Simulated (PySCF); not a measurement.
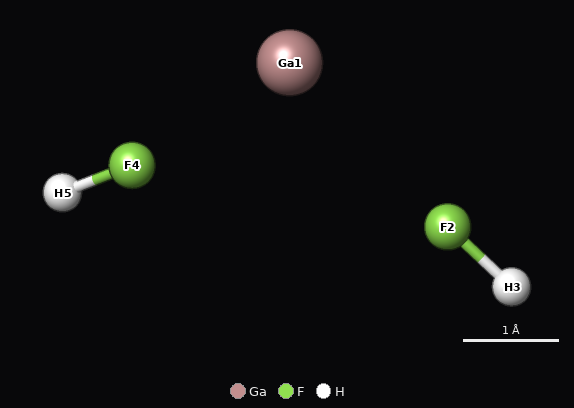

Fig. 1: The input geometry (ball-and-stick view, seen at a tilt; atoms are numbered from 1 in the order of the input). Sticks mark near contacts. Bond lengths as drawn: F–H 0.93 Å.

**GaH2F2 (charge +1): NMR shielding calculation**

- system: GaH2F2, charge +1, SMILES [Ga+].F.F
- method: GIAO PBE0/pcSseg-2 NMR shielding, non-relativistic, gas phase (PySCF 2.14.0)

The geometry comes from this level: PBE0-D3(BJ)/def2-SVPD. Figures and captions count atoms from 1; the log counts them from 0 in places.

### Input
```
{"job": {"kind": "nmr", "xc": "PBE0", "basis": "pcSseg-2"}, "charge": 1, "multiplicity": 1, "parts": [{"atoms": "0-0", "charge": 1, "multiplicity": 1}, {"atoms": "1-2", "charge": 0, "multiplicity": 1}, {"atoms": "3-4", "charge": 0, "multiplicity": 1}]}
Ga    -0.138435    -0.218603     0.216796
F     -1.822421    -0.732816    -1.452284
H     -2.476304    -0.977593    -2.064724
F      0.510350     1.883918    -0.862820
H      0.854715     2.702944    -1.134670
```

The first line tells a small driver script what to run in PySCF; the rest is the geometry in Å.

Run as:
```bash
OMP_NUM_THREADS=1 python <driver script> task.json out
```

### The program's output
```
coarse grid: 22960 points
cycle   1  E = -2125.0893536347  dE = -4.121e-01  |g| = 1.188e+00  |ddm| = 1.158e+00
cycle   2  E = -2124.9927058131  dE =  9.665e-02  |g| = 1.578e+00  |ddm| = 1.040e+00
cycle   3  E = -2125.2001029436  dE = -2.074e-01  |g| = 7.210e-02  |ddm| = 4.596e-01
cycle   4  E = -2125.2005584316  dE = -4.555e-04  |g| = 3.604e-02  |ddm| = 2.915e-02
cycle   5  E = -2125.2006754782  dE = -1.170e-04  |g| = 5.190e-03  |ddm| = 1.090e-02
cycle   6  E = -2125.2006790774  dE = -3.599e-06  |g| = 8.235e-04  |ddm| = 2.440e-03
final grid: 47248 points
cycle   7  E = -2125.2004972791  dE = -6.376e-07  |g| = 1.004e-03  |ddm| = 1.495e-03
cycle   8  E = -2125.2004972234  dE =  5.568e-08  |g| = 1.446e-03  |ddm| = 6.822e-04
cycle   9  E = -2125.2004973443  dE = -1.209e-07  |g| = 4.783e-05  |ddm| = 3.809e-04
cycle  10  E = -2125.2004973447  dE = -3.511e-10  |g| = 7.974e-06  |ddm| = 3.950e-05
converged SCF energy = -2125.2004973447

GIAO shielding tensors (ppm)
atom      isotropic    diamagn.    paramagn.     s11        s22        s33       span
  0 Ga    2566.297    2633.680     -67.383   2534.012   2578.659   2586.219     52.207
  1 F      381.258     466.759     -85.501    326.737    332.556    484.480    157.742
  2 H       26.000      27.547      -1.546     17.011     17.140     43.849     26.838
  3 F      381.807     466.911     -85.104    329.088    334.695    481.637    152.549
  4 H       26.039      27.549      -1.510     17.142     17.226     43.748     26.606

== part 1 alone, relaxed ==
coarse grid: 7416 points
cycle   1  E = -1924.3106724920  dE = -3.704e-01  |g| = 1.024e+00  |ddm| = 5.892e-01
cycle   2  E = -1924.2722777446  dE =  3.839e-02  |g| = 1.317e+00  |ddm| = 9.899e-01
cycle   3  E = -1924.3705538095  dE = -9.828e-02  |g| = 5.334e-02  |ddm| = 3.395e-01
cycle   4  E = -1924.3706784368  dE = -1.246e-04  |g| = 9.189e-03  |ddm| = 1.223e-02
cycle   5  E = -1924.3706833679  dE = -4.931e-06  |g| = 2.364e-04  |ddm| = 3.679e-03
final grid: 13296 points
cycle   6  E = -1924.3706887796  dE =  8.065e-10  |g| = 3.866e-04  |ddm| = 1.953e-04
cycle   7  E = -1924.3706887696  dE =  1.002e-08  |g| = 5.795e-04  |ddm| = 2.569e-04
cycle   8  E = -1924.3706887885  dE = -1.891e-08  |g| = 8.095e-06  |ddm| = 1.371e-04
cycle   9  E = -1924.3706887885  dE = -4.320e-12  |g| = 4.110e-07  |ddm| = 2.496e-06
converged SCF energy = -1924.3706887885

GIAO shielding tensors (ppm)
atom      isotropic    diamagn.    paramagn.     s11        s22        s33       span
  0 Ga    2633.108    2633.108      -0.000   2633.108   2633.108   2633.108      0.000

== part 2 alone, relaxed ==
coarse grid: 1712 points
cycle   1  E = -100.3579260503  dE = -3.815e-02  |g| = 4.991e-01  |ddm| = 6.682e-01
cycle   2  E = -100.3251619812  dE =  3.276e-02  |g| = 7.164e-01  |ddm| = 4.654e-01
cycle   3  E = -100.3974904343  dE = -7.233e-02  |g| = 2.270e-02  |ddm| = 2.548e-01
cycle   4  E = -100.3975598365  dE = -6.940e-05  |g| = 4.241e-03  |ddm| = 9.342e-03
cycle   5  E = -100.3975616511  dE = -1.815e-06  |g| = 2.699e-04  |ddm| = 1.311e-03
final grid: 16976 points
cycle   6  E = -100.3941206337  dE = -2.760e-05  |g| = 3.670e-03  |ddm| = 7.862e-03
cycle   7  E = -100.3941193621  dE =  1.272e-06  |g| = 4.709e-03  |ddm| = 2.609e-03
cycle   8  E = -100.3941223259  dE = -2.964e-06  |g| = 1.816e-04  |ddm| = 1.559e-03
cycle   9  E = -100.3941223298  dE = -3.924e-09  |g| = 1.475e-05  |ddm| = 6.186e-05
cycle  10  E = -100.3941223298  dE = -2.753e-11  |g| = 2.827e-06  |ddm| = 6.139e-06
converged SCF energy = -100.3941223298

GIAO shielding tensors (ppm)
atom      isotropic    diamagn.    paramagn.     s11        s22        s33       span
  0 F      410.887     463.822     -52.935    375.523    375.524    481.614    106.090
  1 H       29.189      29.665      -0.476     21.753     21.753     44.062     22.309
```

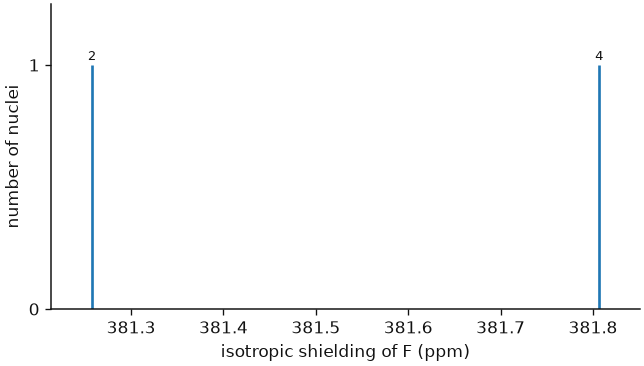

Fig. 2: Isotropic shieldings of the fluorine nuclei in this fixed geometry, labelled by atom number; shielding grows to the right, so chemical shift grows to the left. The least shielded is F2 (381.3 ppm), the most shielded F4 (381.8 ppm).

### Summary

```csv
quantity,value
outcome,converged
total energy,−2125.200497 hartree
HOMO,−14.79 eV
LUMO,−6.80 eV
"isotropic shielding, Ga",2566.3 ppm
"isotropic shielding, F",381.3 to 381.8 ppm
"isotropic shielding, H",26.0 ppm
hardware,"1 CPU thread, shared host"
wall time,11 s
peak memory,0.73 GiB
```

### Notes

Spin–orbit coupling is left out, which matters for the heavy atoms.

Hardware: one thread of Arm Neoverse V1. The machine was shared with other jobs.
